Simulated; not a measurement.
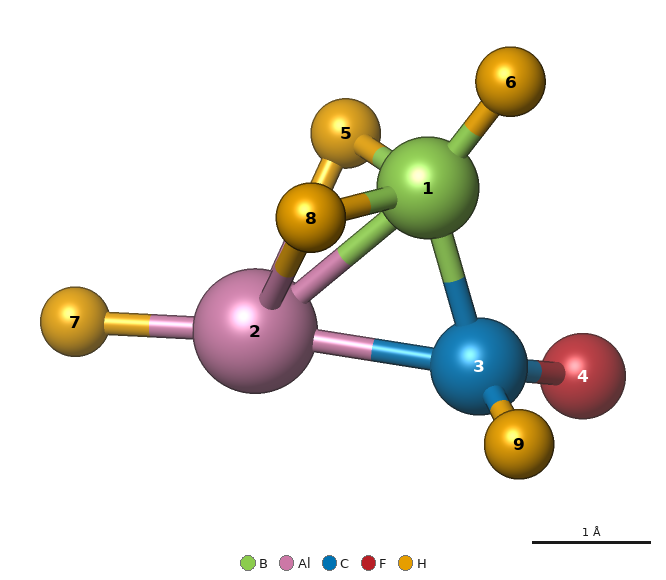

Numbered structure. The computed structure is the end point of a PBE-D4/def2-SVP optimisation. No frequency run is at hand to confirm it as a minimum.

List the bonds and their lengths.

```tsv
bond	length (Å)
B1–Al2	2.052
B1–C3	1.635
B1–H5	1.310
B1–H6	1.216
B1–H8	1.308
Al2–C3	1.955
Al2–H5	1.865
Al2–H7	1.592
Al2–H8	1.900
C3–F4	1.390
C3–H9	1.109
```

A run of the calculation behind this (9 atoms in its input) took 50 s of wall time on 2 threads of Arm Neoverse V2. The host was shared, so the time is rough. The program was a development build.
